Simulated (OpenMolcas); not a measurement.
**Run report: C₂HClS, excited-state calculation (part 1 of 3)**

The run: excited-state calculation of C₂HClS, SMILES ClC1=CS1. Method and program: NEVPT2/ANO-XS-VDZ, DKH2 (OpenMolcas 26.06).

The atoms were displaced at random from an optimised geometry.

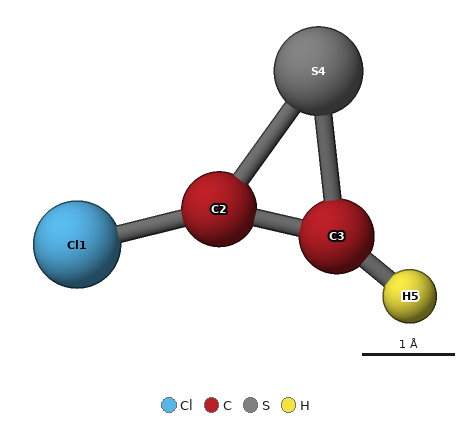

Fig. 1: The structure (ball-and-stick view, seen on its broad side; atoms are numbered from 1 in the order of the input).

**Results in brief**

```csv
quantity,value
outcome,converged
total energy,−935.876372 hartree
basis functions,46
hardware,"1 thread of Arm Neoverse V2, 24 GiB of memory available, shared host"
wall time,4.2 s
peak memory,0.38 GiB
```

**The input**
```
* C2HClS NEVPT2

&GATEWAY
 Coord
 5
 angstrom
 Cl      -2.014904      -0.435502       0.706296
 C       -0.568616      -0.045150       0.103548
 C        0.752824      -0.113826       0.073330
 S        0.181349       0.946967      -1.302946
 H        1.676140      -0.412607       0.440536
 Basis
 ANO-XS-VDZ
 Group
 NoSym

&SEWARD
 Relativistic
 R02E00

&RASSCF
 FileOrb
 $CurrDir/step2.RasOrb
 Spin
 1
 Nactel
 6 0 0
 Inactive
 20
 Ras2
 4
 CIRoot
 4 4 1
 OrbListing
 Nothing
 OrbAppear
 Compact

&CASPT2
 SC-NEVPT2
 Multistate
 all
```

Launched with:
```bash
export MOLCAS_MEM=1860
pymolcas step7.input > step7.log
```

**What the program printed**
```
--- Start Module: gateway ---

                                              &GATEWAY

                       available to each process: 1.9 GB of memory, 1 thread

++    Symmetry information:
      ---------------------

                    Character Table for C1

                             E
                    a        1  x, y, xy, Rz, z, xz, Ry, yz, Rx, I
--

++    Basis set information:
      ----------------------

      Basis set label: CL.ANO-XS...4S3P.

      Electronic valence basis set:
      ------------------
      Associated Effective Charge  17.000000 au
      Associated Actual Charge     17.000000 au
      Nuclear Model: Finite nucleus - Gaussian distribution
        Gaussian exponent, Xi/bohr**(-2):  3.84638E+08

      Shell  nPrim  nBasis  Cartesian Spherical Contaminant
         s      11       4        X
         p       7       3        X

      Basis set label: C.ANO-XS...3S2P.

      Electronic valence basis set:
      ------------------
      Associated Effective Charge   6.000000 au
      Associated Actual Charge      6.000000 au
      Nuclear Model: Finite nucleus - Gaussian distribution
        Gaussian exponent, Xi/bohr**(-2):  6.80775E+08

      Shell  nPrim  nBasis  Cartesian Spherical Contaminant
         s       8       3        X
         p       4       2        X

      Basis set label: S.ANO-XS...4S3P.

      Electronic valence basis set:
      ------------------
      Associated Effective Charge  16.000000 au
      Associated Actual Charge     16.000000 au
      Nuclear Model: Finite nucleus - Gaussian distribution
        Gaussian exponent, Xi/bohr**(-2):  4.04080E+08

      Shell  nPrim  nBasis  Cartesian Spherical Contaminant
         s      11       4        X
         p       7       3        X

      Basis set label: H.ANO-XS...2S.

      Electronic valence basis set:
      ------------------
      Associated Effective Charge   1.000000 au
      Associated Actual Charge      1.000000 au
      Nuclear Model: Finite nucleus - Gaussian distribution
        Gaussian exponent, Xi/bohr**(-2):  2.12482E+09

      Shell  nPrim  nBasis  Cartesian Spherical Contaminant
         s       4       2        X
--

++    Molecular structure info:
      -------------------------

                    ************************************************
                    **** Cartesian Coordinates / bohr, angstrom ****
                    ************************************************

     Center  Label                x              y              z                     x              y              z
        1      CL1             -3.807617      -0.822980       1.334706             -2.014904      -0.435502       0.706296
        2      C2              -1.074529      -0.085321       0.195677             -0.568616      -0.045150       0.103548
        3      C3               1.422631      -0.215100       0.138574              0.752824      -0.113826       0.073330
        4      S4               0.342700       1.789508      -2.462211              0.181349       0.946967      -1.302946
        5      H5               3.167446      -0.779714       0.832492              1.676140      -0.412607       0.440536

                    ***************************************
                    *    InterNuclear Distances / bohr    *
                    ***************************************

               1 CL1           2 C2            3 C3            4 S4            5 H5
    1 CL1      0.000000
    2 C2       3.051442        0.000000
    3 C3       5.399606        2.501182        0.000000
    4 S4       6.202161        3.547942        3.456702        0.000000
    5 H5       6.993253        4.345349        1.960788        5.043329        0.000000

                    *******************************************
                    *    InterNuclear Distances / angstrom    *
                    *******************************************

               1 CL1           2 C2            3 C3            4 S4            5 H5
    1 CL1      0.000000
    2 C2       1.614753        0.000000
    3 C3       2.857348        1.323568        0.000000
    4 S4       3.282042        1.877490        1.829208        0.000000
    5 H5       3.700670        2.299460        1.037604        2.668815        0.000000

                    **************************************
                    *    Valence Bond Angles / degree    *
                    **************************************
                          Atom centers                 Phi
                      2 C2       3 C3       5 H5       153.54
--

            Nuclear Potential Energy            175.44024859 au

--- Stop Module: gateway /rc=_RC_ALL_IS_WELL_ ---

--- Start Module: seward ---

                                              &SEWARD

                       available to each process: 1.9 GB of memory, 1 thread

               SEWARD will generate:
                  Multipole Moment integrals up to order  2
                  Kinetic Energy integrals
                  Nuclear Attraction integrals (finite nuclei - Gaussian type)
                  One-Electron Hamiltonian integrals
                  Velocity integrals
                  Relativistic Douglas-Kroll-Hess integrals:
                    - Parametrization         : EXP
                    - DKH order of Hamiltonian: 2
                    - DKH order of Properties : 0
                         - multipole moment operators
                         - electric potential operators
                         - contact operators
                  Orbital angular momentum around ( -1.2488   0.2615  -0.2958 )
                  Velocity quadrupole around ( -1.2488   0.2615  -0.2958 )
                  Two-Electron Repulsion integrals

                   Integrals are discarded if absolute value <: 1.00E-14
                   Integral cutoff threshold is set to       <: 1.00E-16

            Nuclear Potential Energy            175.44024859 au

      Basis set specifications :
      Symmetry species         a
      Basis functions           46

--- Stop Module: seward /rc=_RC_ALL_IS_WELL_ ---

--- Start Module: rasscf ---

                                              &RASSCF

                       available to each process: 1.9 GB of memory, 1 thread

      Header of the ONEINT file:
      --------------------------

      OrdInt status: non-squared

      Cartesian coordinates in angstrom:
      -----------------------------------------------------
      No.  Label        X            Y            Z
      -----------------------------------------------------
       1   CL1       -2.01490400  -0.43550200   0.70629600
       2   C2        -0.56861600  -0.04515000   0.10354800
       3   C3         0.75282400  -0.11382600   0.07333000
       4   S4         0.18134900   0.94696700  -1.30294600
       5   H5         1.67614000  -0.41260700   0.44053600
      -----------------------------------------------------
      Nuclear repulsion energy =  175.44024859

++    Wave function specifications:
      -----------------------------

      Number of closed shell electrons          40
      Number of electrons in active shells       6
      Max number of holes in RAS1 space          0
      Max nr of electrons in RAS3 space          0
      Number of inactive orbitals               20
      Number of active orbitals                  4
      Number of secondary orbitals              22
      Spin quantum number                      0.0
      State symmetry                             1
--

++    Orbital specifications:
      -----------------------

      Symmetry species                           1
                                                 a
      Frozen orbitals                            0
      Inactive orbitals                         20
      Active orbitals                            4
      RAS1 orbitals                              0
      RAS2 orbitals                              4
      RAS3 orbitals                              0
      Secondary orbitals                        22
      Deleted orbitals                           0
      Number of basis functions                 46
--

++    CI expansion specifications:
      ----------------------------

      Number of CSFs                            10
      Number of spin combinations               10
      Number of determinants                    16
      Number of root(s) required                 4
      Root chosen for geometry opt.              4
      CI roots used                              1     2     3     4
      weights                                0.250 0.250 0.250 0.250
      highest root included in the CI            4
      max. size of the explicit Hamiltonian     10
--

++    Optimization specifications:
      ----------------------------

      RASSCF algorithm: Conventional
      Maximum number of macro iterations       200
      Maximum number of SX iterations          100
      Threshold for RASSCF energy            1.000E-08
      Threshold for max MO rotation          1.000E-01
      Threshold for max BLB element          1.000E-04
      Level shift parameter                  5.000E-01
      Make Quasi-Newton update
--

      The MO-coefficients are taken from the file:
      step2.RasOrb
      Title: RASSCF average (pseudo-natural) orbitals

      Total molecular charge    0.00

      ************************************************************************************************************************
      *                                            Wave function control section                                             *
      ************************************************************************************************************************

                                         RASSCF iterations: Energy and convergence statistics
                                         ----------------------------------------------------

          iter iter root      energy       change     param      element    value   shift minimum  type update hh:mm:ss
 Nr of preliminary CI iterations:   1
        1   1    6    0  -935.38897731    0.00E+00   1.29E-02   20  25 1 -1.40E-02*  0.34   0.00    SX    NO    0:00:00
        2   1    5    0  -935.39134628   -2.37E-03*  1.28E-02   20  25 1 -8.73E-03*  0.34   0.00    SX    NO    0:00:00
        3   1    5    0  -935.39186398   -5.18E-04*  1.22E-02   20  25 1 -6.33E-03*  0.34   0.00    SX    NO    0:00:00
        4   1    5    0  -935.39204124   -1.77E-04*  1.16E-02   20  25 1 -4.20E-03*  0.34   0.00    SX    NO    0:00:00
        5   1    5    0  -935.39212726   -8.60E-05*  1.68E-02   20  25 1 -2.96E-03*  0.33   2.50    LS   YES    0:00:00
        6   1    5    0  -935.39221013   -8.29E-05*  3.27E-02   20  21 1 -1.25E-03*  0.33   1.97    QN   YES    0:00:00
        7   1    5    0  -935.39229142   -8.13E-05*  3.43E-02   20  25 1  1.37E-03*  0.33   1.54    QN   YES    0:00:00
        8   1    5    0  -935.39234953   -5.81E-05* -4.27E-02   20  25 1  2.44E-03*  0.33   1.86    QN   YES    0:00:00
        9   1    5    0  -935.39240625   -5.67E-05*  2.43E-02   20  25 1  2.61E-03*  0.33   1.53    QN   YES    0:00:00
       10   1    5    0  -935.39243439   -2.81E-05*  7.38E-03   20  25 1  1.41E-03*  0.33   1.56    QN   YES    0:00:00
       11   1    5    0  -935.39244448   -1.01E-05*  1.32E-03   24  27 1  4.61E-04*  0.33   1.36    QN   YES    0:00:00
       12   1    4    0  -935.39244703   -2.54E-06* -7.62E-04   21  26 1  2.67E-04*  0.33   1.47    QN   YES    0:00:00
       13   1    4    0  -935.39244789   -8.58E-07* -4.13E-04   20  25 1 -1.91E-04*  0.33   1.46    QN   YES    0:00:00
       14   1    4    0  -935.39244819   -3.05E-07*  4.78E-04   20  25 1 -1.18E-04*  0.33   1.54    QN   YES    0:00:00
       15   1    4    0  -935.39244835   -1.59E-07*  6.50E-04   24  25 1 -1.08E-04*  0.33   1.74    QN   YES    0:00:00
       16   1    4    0  -935.39244849   -1.37E-07*  9.91E-04   24  25 1 -9.57E-05   0.33   1.93    QN   YES    0:00:00
       17   1    4    0  -935.39244864   -1.57E-07*  1.36E-03   20  25 1  1.11E-04*  0.33   1.95    QN   YES    0:00:00
       18   1    4    0  -935.39244882   -1.76E-07* -1.39E-03   20  25 1  1.20E-04*  0.33   1.84    QN   YES    0:00:00
       19   1    4    0  -935.39244897   -1.50E-07*  7.83E-04   20  25 1  8.29E-05   0.33   1.61    QN   YES    0:00:00
       20   1    4    0  -935.39244905   -7.80E-08*  2.00E-04   21  26 1  6.80E-05   0.33   1.47    QN   YES    0:00:00
       21   1    4    0  -935.39244907   -2.67E-08*  1.05E-04   21  26 1  3.88E-05   0.33   1.42    QN   YES    0:00:00
       22   1    3    0  -935.39244908   -8.47E-09  -6.06E-05   24  26 1  1.73E-05   0.33   1.50    QN   YES    0:00:00
      Convergence after 22 iterations
       23   1    3    0  -935.39244909   -3.54E-09  -6.06E-05   24  26 1  1.39E-05   0.33   1.50    QN   YES    0:00:00

      ************************************************************************************************************************
                                                      Wave function printout:
                       occupation of active orbitals, and spin coupling of open shells (u,d: Spin up or down)
      ************************************************************************************************************************

      Note: transformation to natural orbitals
      has been made, which may change the order of the CSFs.

      printout of CI-coefficients larger than  0.05 for root  1
      energy=    -935.561128
      conf/sym  1111     Coeff  Weight
             1  2220  -0.96751 0.93608
             2  22ud  -0.10172 0.01035
             3  2202   0.12947 0.01676
             4  2u2d  -0.05548 0.00308
             5  2ud2   0.15463 0.02391
             8  2022   0.09745 0.00950

      printout of CI-coefficients larger than  0.05 for root  2
      energy=    -935.428356
      conf/sym  1111     Coeff  Weight
             1  2220  -0.06920 0.00479
             2  22ud   0.93335 0.87114
             3  2202   0.09325 0.00870
             4  2u2d  -0.33899 0.11492

      printout of CI-coefficients larger than  0.05 for root  3
      energy=    -935.343836
      conf/sym  1111     Coeff  Weight
             6  u22d   0.99799 0.99598
             9  ud22  -0.05826 0.00339
```
